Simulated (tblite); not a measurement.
# AlBrCl2 (AlCl2Br) at GFN1-xTB

What is the vertical ionisation energy of AlBrCl2 (AlCl2Br) at GFN1-xTB? 

Program for the calculation: tblite 0.8.0.

20 further runs of the same task are left out: 20 set aside as unsound or not needed.

**1. Starting point**

AlBrCl2 has 4 atoms, charge 0, and is taken as a singlet. SMILES: `[Cl][Al]([Cl])[Br]`. Geometry: a GFN2-xTB relaxation, a rough one for these elements and not checked as a minimum.

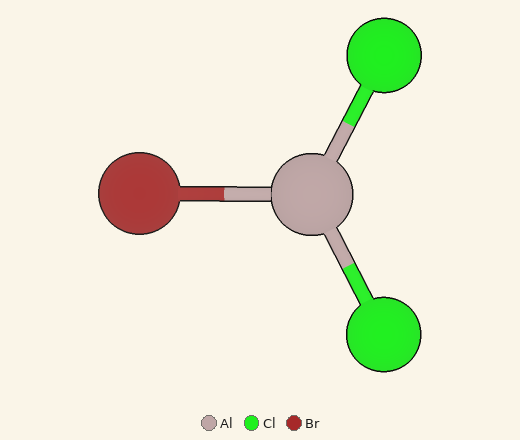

Viewed from a chosen angle; aluminium light grey, chlorine green, bromine red.

**2. Energy and forces at GFN1-xTB**

start.xyz

```xyz
4
start geometry
Al     0.046930     0.079720    -0.000700
Cl     2.066630    -0.024840     0.012910
Cl    -1.008170     1.804090    -0.017320
Br    -1.105390    -1.858970     0.005120
```

script.py

```python
# GFN1-xTB energy and gradient
import json
import numpy as np
from tblite.interface import Calculator
from tblite.interface import symbols_to_numbers

symbols = list(map(str, np.loadtxt("start.xyz", skiprows=2, usecols=0, dtype=str, ndmin=1)))
numbers = np.array(symbols_to_numbers(symbols))
positions = np.loadtxt("start.xyz", skiprows=2, usecols=(1, 2, 3), ndmin=2) / 0.52917721

calc = Calculator("GFN1-xTB", numbers, positions, charge=0, uhf=0)
calc.set("accuracy", 0.1)
calc.add("spin-polarization", 1.0)
wfn = calc.singlepoint()

print(f"Total energy: {wfn.get('energy') * 2625.4996:.8f} kJ/mol")
eps = np.atleast_2d(wfn.get("orbital-energies")) * 27.211386
occ = np.atleast_2d(wfn.get("orbital-occupations"))
filled = occ.sum(axis=0) if eps.shape[0] == 1 else occ[0]
homo = np.nonzero(filled > 0.5)[0].max()
print(f"HOMO {eps[0, homo]:.4f} eV")
if homo + 1 < eps.shape[1]:
    print(f"LUMO {eps[0, homo + 1]:.4f} eV, gap {eps[0, homo + 1] - eps[0, homo]:.4f} eV")
mu = wfn.get("dipole") * 2.541746
print(f"dipole: {np.linalg.norm(mu):.4f} D, components " + " ".join(f"{c:.4f}" for c in mu))
q = wfn.get("charges")
g = wfn.get("gradient")
print("atom     charge      dE/dx        dE/dy        dE/dz   (Eh/bohr)")
for i, s in enumerate(symbols):
    print(f"{s:<2}{i + 1:<3} {q[i]:9.4f} {g[i, 0]:12.7f} {g[i, 1]:12.7f} {g[i, 2]:12.7f}")
print(f"gradient norm {np.linalg.norm(g):.6f} Eh/bohr")
out = {k: np.asarray(wfn.get(k)).tolist() for k in ("energy", "gradient", "charges", "dipole", "orbital-energies", "orbital-occupations")}
out.update(symbols=symbols, positions=(positions * 0.529177210903).tolist())
json.dump(out, open("results.json", "w"))
```

Command:

```
python script.py
```

The log of the run:

```text
------------------------------------------------------------
  cycle        total energy    energy error   density error
------------------------------------------------------------
      1     -13.87459147770  -1.3916031E+01   3.0369537E-01
      2     -13.89274097242  -1.8149495E-02   1.6517992E-01
      3     -13.88829866638   4.4423060E-03   6.4091473E-02
      4     -13.89541853938  -7.1198730E-03   1.2927642E-02
      5     -13.89561181645  -1.9327707E-04   7.8868524E-03
      6     -13.89576748473  -1.5566829E-04   1.3356853E-03
      7     -13.89577150921  -4.0244730E-06   9.3107506E-05
      8     -13.89577151596  -6.7519110E-09   9.2685008E-06
      9     -13.89577151621  -2.5639935E-10   2.6257209E-06
     10     -13.89577151624  -2.0833113E-11   7.7747651E-08
------------------------------------------------------------

 total:                                   0.014 sec
Total energy: -36483.34255757 kJ/mol
HOMO -12.5795 eV
LUMO -7.5300 eV, gap 5.0494 eV
dipole: 0.6634 D, components 0.3335 0.5734 -0.0055
atom     charge      dE/dx        dE/dy        dE/dz   (Eh/bohr)
Al1      0.3342    0.0031954    0.0059087   -0.0000282
Cl2     -0.1315   -0.0137308   -0.0015469   -0.0000708
Cl3     -0.1311    0.0053567   -0.0130540    0.0001177
Br4     -0.0717    0.0051787    0.0086922   -0.0000187
gradient norm 0.023185 Eh/bohr
```

It took 0.28 s on 1 thread of Intel Xeon at 2.70GHz, shared host.

**3. The doublet cation**

script.py

```python
import json
import numpy as np
from ase import Atoms
from tblite.ase import TBLite
from ase.units import kJ, mol as mol_
from ase.units import Debye

system = Atoms(
    symbols=["Al", "Cl", "Cl", "Br"],
    positions=[
        [0.046930, 0.079720, -0.000700],
        [2.066630, -0.024840, 0.012910],
        [-1.008170, 1.804090, -0.017320],
        [-1.105390, -1.858970, 0.005120],
    ],
)
start = system.get_positions()

system.calc = TBLite(
    method="GFN1-xTB",
    charge=1,
    multiplicity=2,
    accuracy=0.1,
    spin_polarization=1.0,
    verbosity=0,
)
print(f"Energy: {system.get_potential_energy() / (kJ / mol_):.6f} kJ/mol")
print(f"Dipole: {np.linalg.norm(system.get_dipole_moment()) / Debye:.4f} D")
print("Charges:", np.round(system.get_charges(), 4))
print("Forces (eV/angstrom):")
for a, F in zip(system, system.get_forces()):
    print(f"{a.symbol:<2} {F[0]:11.6f} {F[1]:11.6f} {F[2]:11.6f}")
json.dump(dict(energy=system.get_potential_energy(), forces=system.get_forces().tolist(), dipole=system.get_dipole_moment().tolist(), charges=system.get_charges().tolist(),
               symbols=system.get_chemical_symbols(), start=start.tolist(), final=system.positions.tolist()), open("results.json", "w"))
```

Command:

```
python script.py
```

The log of the run:

```text
Energy: -34990.397563 kJ/mol
Dipole: 2.2285 D
Charges: [0.452  0.2295 0.2293 0.0892]
Forces (eV/angstrom):
Al    0.082372    0.116184    0.000016
Cl    0.680536    0.008297    0.003991
Cl   -0.324321    0.613870   -0.005934
Br   -0.438587   -0.738351    0.001928
```

Wall time 0.33 s (1 thread of Intel Xeon at 2.70GHz, shared host).

**4. What came out**

At GFN1-xTB:

| quantity | value |
| --- | --- |
| singlet AlBrCl2: total energy | -13.89577 Eh |
| singlet AlBrCl2: dipole moment | 0.66 D |
| singlet AlBrCl2: HOMO energy | -12.58 eV |
| singlet AlBrCl2: LUMO energy | -7.53 eV |
| singlet AlBrCl2: HOMO–LUMO gap | 5.05 eV |
| singlet AlBrCl2: largest force on an atom | 0.726 eV/Å |
| doublet cation: total energy | -13.32714 Eh |
| doublet cation: largest force on an atom | 0.859 eV/Å |
| vertical ionisation energy (to the doublet cation) | 15.473 eV |

**Reading.** Removing an electron at fixed nuclei costs 15.47 eV (357 kcal/mol). The largest force (singlet AlBrCl2) is 0.73 eV/Å: the shape isn't a stationary point for this species at this level. No empirical shift is applied, and without it xTB methods put this difference several eV too high.
